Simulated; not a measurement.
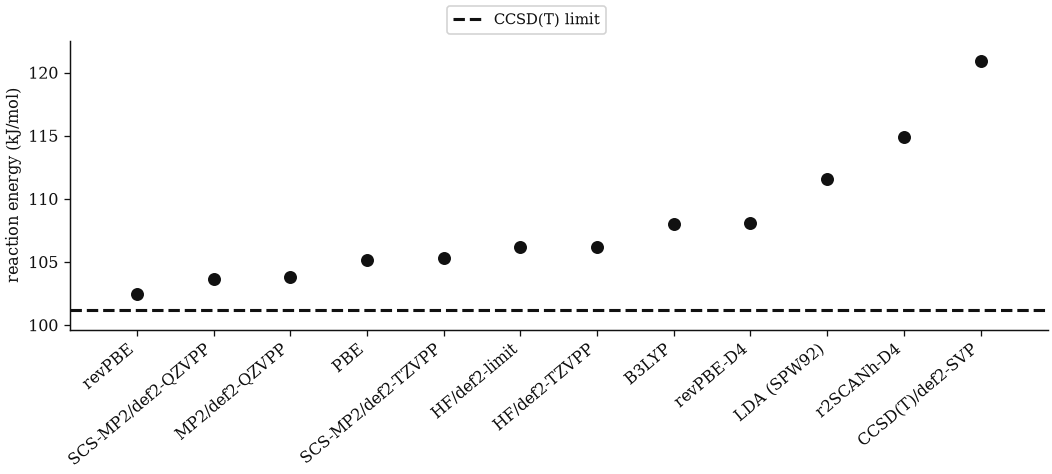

Electronic reaction energy of CH₃BClFS (CSB(F)Cl) + H₂ ([H][H]) → CH₄BClS (CSBCl) + HF (F) (SMILES in brackets) at several levels (functionals in def2-TZVPP unless a basis is named), isolated molecules at PBE0-D4 triple-zeta geometries, minima by their frequencies, no zero-point or thermal terms. The line is frozen-core CCSD(T) at the basis limit (MP2 extrapolated from triple and quadruple zeta, plus CCSD(T) less MP2 in a smaller set). No dispersion term is added to revPBE, PBE and B3LYP. The distance of SCS-MP2/def2-QZVPP, MP2/def2-QZVPP, SCS-MP2/def2-TZVPP and CCSD(T)/def2-SVP to the limit includes basis error.

### Which level comes closest to the line (CCSD(T) limit), and which misses most?

Closest revPBE (102.4 kJ/mol), against 101.2 kJ/mol; farthest CCSD(T)/def2-SVP (120.9 kJ/mol).

### What range do the values span, the line included?

From 101.2 kJ/mol (CCSD(T) limit) to 120.9 kJ/mol (CCSD(T)/def2-SVP).

Known limits of this run: one conformer of each flexible molecule.
